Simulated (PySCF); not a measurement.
**Run report: CH$_{11}$PSSi$_{3}$, spin–spin coupling calculation**

System: CH$_{11}$PSSi$_{3}$.
Method: wB97X-D/6-31G indirect spin-spin coupling, non-relativistic, IEF-PCM cyclohexane (PySCF 2.14.0).

The geometry comes from this level: GFN2-xTB. It belongs to a series of runs on one base structure; here: solvent cyclohexane; wB97X-D/6-31G; grid level 1.

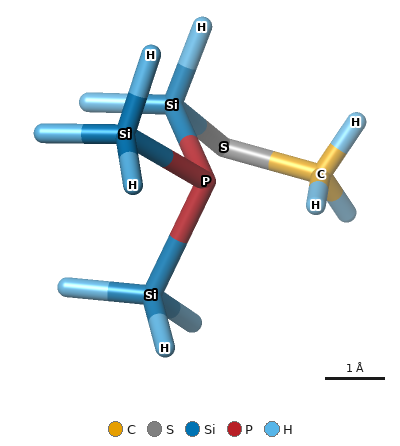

The structure (stick view, seen at a tilt). Bond lengths as drawn: C–H 1.08 to 1.09 Å, C–S 1.82 Å, H–Si 1.46 Å, P–Si 2.22 to 2.23 Å and S–Si 2.14 Å.

Input file
```
{"job": {"kind": "j", "xc": "wB97X-D", "basis": "6-31G", "solvent": "cyclohexane", "grid": 1}, "charge": 0, "multiplicity": 1}
C      2.553823    -1.425050     0.605619
S      1.962133    -1.496725    -1.114795
Si     0.836874     0.318396    -1.235728
P     -0.317167     0.616452     0.639478
Si    -1.609331     2.300934    -0.016961
Si    -1.702655    -1.133771     0.618647
H      2.882530    -2.423470     0.873421
H      3.382970    -0.727464     0.671962
H      1.738396    -1.108364     1.251781
H      1.747565     1.456176    -1.357422
H      0.054426     0.136631    -2.451942
H     -2.314428     2.001998    -1.265456
H     -2.562441     2.529374     1.064678
H     -0.721245     3.443468    -0.210838
H     -2.585865    -0.945786     1.767195
H     -0.875889    -2.328031     0.773367
H     -2.476695    -1.202739    -0.622916
```

The first line tells a small driver script what to run in PySCF; the rest is the geometry in Å.

Hardware: 1 CPU thread, shared host.

Launched with:
```bash
OMP_NUM_THREADS=1 python <driver script> task.json out
```

What the program printed
```
final grid: 64336 points
cycle   1  E = -1652.4401461715  dE =  3.524e-01  |g| = 3.009e-01  |ddm| = 3.635e+00
cycle   2  E = -1652.4743193118  dE = -3.417e-02  |g| = 1.677e-01  |ddm| = 9.956e-01
cycle   3  E = -1652.4841684468  dE = -9.849e-03  |g| = 2.308e-02  |ddm| = 3.225e-01
cycle   4  E = -1652.4844098764  dE = -2.414e-04  |g| = 9.145e-03  |ddm| = 6.652e-02
cycle   5  E = -1652.4844394848  dE = -2.961e-05  |g| = 2.326e-03  |ddm| = 1.930e-02
cycle   6  E = -1652.4844415530  dE = -2.068e-06  |g| = 6.706e-04  |ddm| = 5.279e-03
cycle   7  E = -1652.4844417820  dE = -2.290e-07  |g| = 1.017e-04  |ddm| = 1.912e-03
cycle   8  E = -1652.4844417959  dE = -1.393e-08  |g| = 3.877e-05  |ddm| = 7.097e-04
cycle   9  E = -1652.4844417969  dE = -1.033e-09  |g| = 1.058e-05  |ddm| = 1.695e-04
cycle  10  E = -1652.4844417970  dE = -1.055e-10  |g| = 2.839e-06  |ddm| = 6.722e-05
converged SCF energy = -1652.4844417970

Indirect spin-spin couplings (Hz)
  i      j    bonds     total        FC       PSO       DSO        SD
  0 C    1 S    1     -8.073   -10.266     2.153     0.040         -
  0 C    2 Si   2      0.418     0.138     0.243    -0.010     0.048
  0 C    3 P    3     20.250    20.423    -0.310     0.070     0.066
  0 C    4 Si   4     -1.196    -1.185    -0.022     0.029    -0.017
  0 C    5 Si   4      0.160     0.170    -0.009    -0.006     0.006
  0 C    6 H    1    144.648   143.136     0.707     0.804         -
  0 C    7 H    1    144.425   142.862     0.735     0.828         -
  0 C    8 H    1    142.359   140.719     0.717     0.922         -
  0 C    9 H    3      0.005    -0.008     0.035    -0.022         -
  0 C   10 H    3      4.837     5.167     0.062    -0.392         -
  0 C   11 H    5      0.316     0.451     0.032    -0.167         -
  0 C   13 H    5     -0.188    -0.115     0.020    -0.093         -
  0 C   15 H    5      0.315     0.104    -0.029     0.239         -
  0 C   16 H    5     -0.221    -0.104     0.032    -0.149         -
  1 S    2 Si   1     18.225    16.534     3.464    -0.023    -1.751
  1 S    3 P    2      0.454    -0.160     0.101     0.002     0.511
  1 S    4 Si   3     -0.130    -0.125     0.050     0.011    -0.066
  1 S    5 Si   3     -0.375    -0.428     0.054    -0.003     0.003
  1 S    6 H    2      5.329     4.819     0.537    -0.027         -
  1 S    7 H    2      0.783     0.583     0.231    -0.030         -
  1 S    8 H    2      0.443     0.030     0.425    -0.011         -
  1 S    9 H    2      1.834     1.732     0.142    -0.039         -
  1 S   10 H    2      8.254     8.198     0.068    -0.012         -
  1 S   14 H    4      0.262     0.322     0.004    -0.064         -
  1 S   15 H    4      0.419     0.380    -0.029     0.068         -
  2 Si   3 P    1     40.296    36.561    10.954    -0.147    -7.072
  2 Si   4 Si   2     -1.392    -1.469     0.102     0.013    -0.037
  2 Si   5 Si   2     -3.264    -3.129    -0.043     0.010    -0.103
  2 Si   6 H    3    -10.465   -10.649    -0.070     0.265    -0.011
  2 Si   7 H    3     -0.284    -0.369     0.055    -0.015     0.045
  2 Si   8 H    3     -5.125    -5.021    -0.014    -0.167     0.078
  2 Si   9 H    1   -194.742  -195.037     1.187    -0.446    -0.447
  2 Si  10 H    1   -197.438  -197.707     1.172    -0.454    -0.450
  2 Si  11 H    3     -3.280    -3.214    -0.001    -0.102     0.038
  2 Si  12 H    3    -12.727   -12.927    -0.037     0.225     0.013
  2 Si  13 H    3     -1.041    -1.018     0.007    -0.074     0.043
  2 Si  14 H    3    -10.947   -11.152    -0.025     0.226     0.004
  2 Si  15 H    3     -0.990    -0.987    -0.002    -0.042     0.041
  2 Si  16 H    3     -2.899    -2.890     0.033    -0.080     0.037
  3 P    4 Si   1     27.741    28.572     7.157    -0.113    -7.875
  3 P    5 Si   1     30.524    32.395     6.487    -0.118    -8.240
  3 P    6 H    4      2.512     2.620     0.166    -0.188    -0.085
  3 P    7 H    4     -0.647    -0.859     0.195     0.049    -0.032
  3 P    8 H    4     -3.308    -4.422     0.512     0.854    -0.253
  3 P    9 H    2     40.541    40.752    -0.101    -0.024    -0.086
  3 P   10 H    2     -8.896    -8.269    -0.330    -0.198    -0.099
  3 P   11 H    2     -5.250    -4.856    -0.105    -0.170    -0.119
  3 P   12 H    2     25.864    25.736     0.204    -0.072    -0.004
  3 P   13 H    2     24.264    24.137     0.221    -0.067    -0.027
  3 P   14 H    2     27.425    27.312     0.163    -0.046    -0.004
  3 P   15 H    2     20.941    20.725     0.253    -0.035    -0.002
  3 P   16 H    2     -5.020    -4.585    -0.195    -0.149    -0.091
  4 Si   5 Si   2     -2.546    -2.382    -0.069     0.001    -0.096
  4 Si   8 H    5      0.201     0.275    -0.037     0.089    -0.126
  4 Si   9 H    3     -0.361    -0.370    -0.009    -0.030     0.048
  4 Si  10 H    3     -2.979    -2.958    -0.010    -0.055     0.043
  4 Si  11 H    1   -182.898  -183.061     0.838    -0.303    -0.373
  4 Si  12 H    1   -189.074  -189.295     0.896    -0.286    -0.389
  4 Si  13 H    1   -187.806  -188.012     0.883    -0.291    -0.386
  4 Si  14 H    3     -0.548    -0.585    -0.006    -0.001     0.044
  4 Si  15 H    3     -9.542    -9.755    -0.032     0.238     0.007
  4 Si  16 H    3     -3.433    -3.411    -0.008    -0.057     0.043
  5 Si   8 H    5     -0.384    -0.263     0.026    -0.194     0.047
  5 Si   9 H    3     -7.387    -7.599    -0.044     0.247     0.009
  5 Si  10 H    3     -2.545    -2.519    -0.020    -0.046     0.039
  5 Si  11 H    3     -3.344    -3.337    -0.002    -0.046     0.041
  5 Si  12 H    3     -0.669    -0.697    -0.003    -0.016     0.046
  5 Si  13 H    3    -10.052   -10.275    -0.028     0.244     0.008
  5 Si  14 H    1   -185.978  -186.200     0.905    -0.296    -0.387
  5 Si  15 H    1   -192.206  -192.360     0.866    -0.323    -0.389
  5 Si  16 H    1   -184.322  -184.494     0.860    -0.314    -0.374
  6 H    7 H    2    -16.146   -14.867     1.084    -2.363         -
  6 H    8 H    2    -16.467   -15.378     1.012    -2.101         -
  6 H    9 H    4     -1.271    -0.379     0.331    -1.223         -
  6 H   10 H    4      0.234     1.429     0.290    -1.485         -
  6 H   11 H    6     -0.462     0.130     0.171    -0.762         -
  6 H   12 H    6     -0.487     0.040     0.153    -0.680         -
  6 H   13 H    6     -0.508     0.009     0.174    -0.691         -
  6 H   14 H    6     -0.446    -0.029     0.101    -0.518         -
  6 H   15 H    6      0.606    -0.003    -0.093     0.702         -
  6 H   16 H    6     -0.504     0.020     0.127    -0.651         -
  7 H    8 H    2    -14.419   -13.417     1.005    -2.007         -
  7 H    9 H    4      1.113     0.551    -0.179     0.740         -
  7 H   10 H    4     -1.789    -0.529     0.206    -1.466         -
  7 H   11 H    6     -0.566    -0.016     0.128    -0.678         -
  7 H   12 H    6     -0.460     0.017     0.106    -0.583         -
  7 H   14 H    6     -0.591    -0.006     0.171    -0.756         -
  7 H   15 H    6     -0.190     0.055     0.244    -0.490         -
  7 H   16 H    6     -0.639     0.089     0.207    -0.935         -
  8 H    9 H    4     -0.199    -0.009     0.001    -0.191         -
  8 H   10 H    4     -1.174    -0.038     0.120    -1.256         -
  8 H   11 H    6     -0.494     0.051     0.069    -0.614         -
  8 H   12 H    6     -0.217     0.138     0.016    -0.371         -
  8 H   13 H    6     -0.244     0.021     0.012    -0.277         -
  8 H   15 H    6      1.727     0.128    -0.460     2.059         -
  8 H   16 H    6     -0.441     0.049     0.003    -0.493         -
  9 H   10 H    2      5.852     7.313     0.130    -1.592         -
  9 H   11 H    4     -0.285    -0.112     0.010    -0.182         -
  9 H   12 H    4     -1.194    -0.279     0.120    -1.036         -
  9 H   13 H    4      1.040     0.116    -0.176     1.100         -
  9 H   14 H    4      2.191     3.256     0.171    -1.237         -
  9 H   15 H    4     -1.652    -0.668     0.143    -1.127         -
  9 H   16 H    4     -1.375    -0.479     0.123    -1.019         -
 10 H   11 H    4      1.209     0.096    -0.206     1.318         -
 10 H   12 H    4     -1.053    -0.185     0.117    -0.984         -
 10 H   13 H    4     -0.170    -0.056     0.003    -0.117         -
 10 H   14 H    4     -1.305    -0.432     0.121    -0.994         -
 10 H   15 H    4     -0.276    -0.127     0.005    -0.154         -
 10 H   16 H    4      1.324     0.330    -0.188     1.183         -
 11 H   12 H    2      0.418     2.078     0.174    -1.834         -
 11 H   13 H    2      0.371     1.969     0.168    -1.766         -
 11 H   14 H    4     -0.358    -0.102     0.030    -0.285         -
 11 H   15 H    4     -1.165    -0.355     0.108    -0.918         -
 11 H   16 H    4      1.378     0.327    -0.195     1.247         -
 12 H   13 H    2     -4.142    -2.323     0.192    -2.011         -
 12 H   14 H    4      0.758     0.040    -0.130     0.847         -
 12 H   15 H    4     -1.293    -0.368     0.123    -1.049         -
 12 H   16 H    4     -0.169    -0.056     0.007    -0.119         -
 13 H   14 H    4     -1.389    -0.462     0.129    -1.057         -
 13 H   15 H    4      2.846     3.893     0.165    -1.212         -
 13 H   16 H    4     -1.219    -0.353     0.119    -0.985         -
 14 H   15 H    2     -3.485    -1.786     0.161    -1.860         -
 14 H   16 H    2      0.615     2.262     0.169    -1.816         -
 15 H   16 H    2     -0.142     1.420     0.139    -1.702         -
```

Summary

| quantity | value |
| --- | --- |
| outcome | converged |
| total energy | −1652.484442 hartree |
| HOMO | −8.46 eV |
| LUMO | 1.56 eV |
| dipole moment | 2.19 D |
| wall time | 1.8 min |
| peak memory | 0.9 GiB |

Settings chosen away from the usual ones: solvent cyclohexane; wB97X-D/6-31G; grid level 1.
